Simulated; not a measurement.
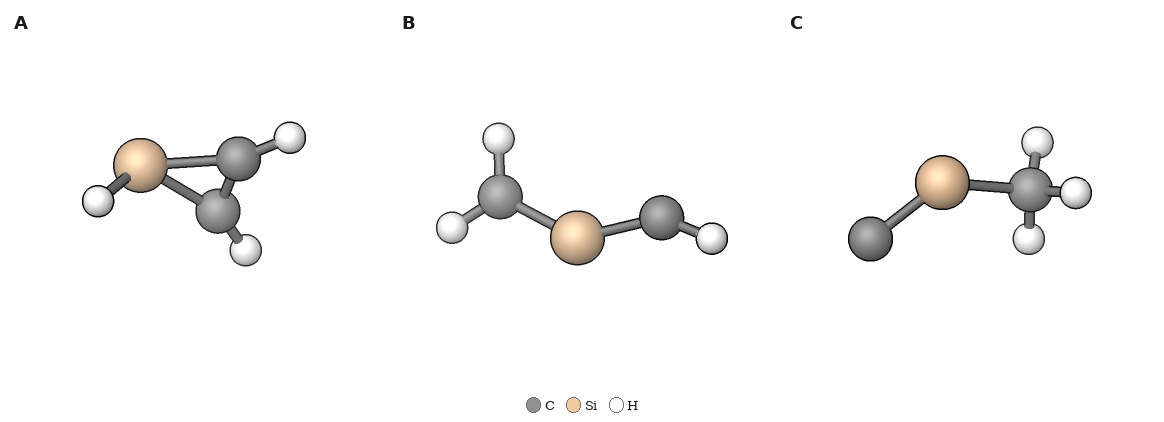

3 stationary structures of one formula. The species is neutral and a spin doublet. Geometries: PBE0-D4/def2-TZVP. Electronic energies: UHF-CCSD(T) (frozen core)/def2-TZVPP, without zero-point energy. No frequency run is at hand to confirm each as a minimum.

**Which is lowest in energy, and by how much?**

A is lowest (Cs); B lies 39.1 kcal/mol above it (Cs), C lies 58.3 kcal/mol above it (Cs).

The determinant isn't a pure spin state (⟨S²⟩ up to 2.08).

Time and hardware: 3 timed runs behind this (CCSD(T)/def2-TZVPP; inputs of 6 atoms) took 25 to 59 s of wall time each, on 2 threads of Arm Neoverse V2. The hosts were shared, and the program was a development build.
